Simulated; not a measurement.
# Relaxation around Ta on the C site in C

Ta on the C site in C, a crystal with space group Fd3̄m: charge state −1, in a supercell of 128 atoms whose total spin moment was set to 2 μB. The atoms were relaxed with PBEsol.

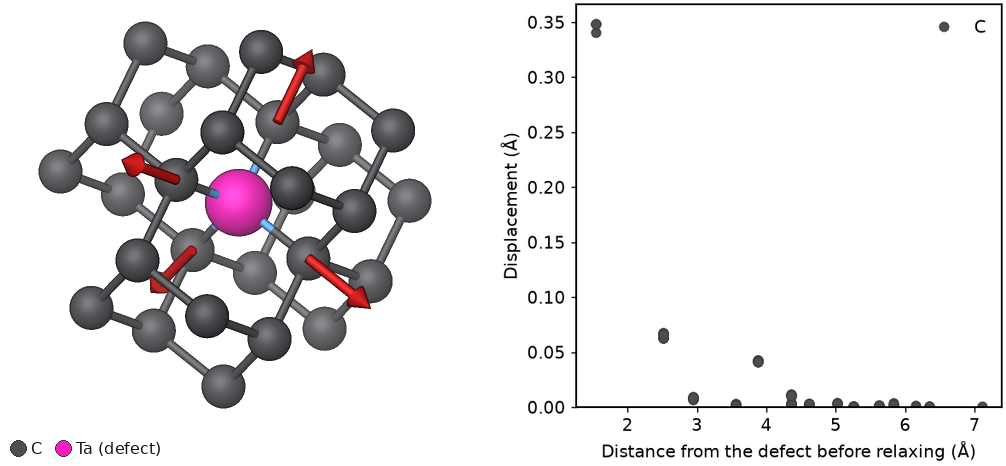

Left: the surroundings of the defect before relaxing, with arrows 4 times as long as the displacements. Right: how far each other atom moves.

The nearest neighbours of the Ta atom are four C. Their distance from it grows from 1.54 to 1.89 Å on average. The largest displacement of another atom is 0.35 Å; beyond 5.0 Å, half the shortest distance between a defect and its periodic image, no atom moves by more than 0.01 Å.

Measured cost: 4.1 min on 4 threads of Arm Neoverse V1, shared host (relaxation of atoms, PBEsol, spin-polarised, TaC127, 128 atoms, charge -1, k-mesh 1×1×1, cutoff 420 eV).
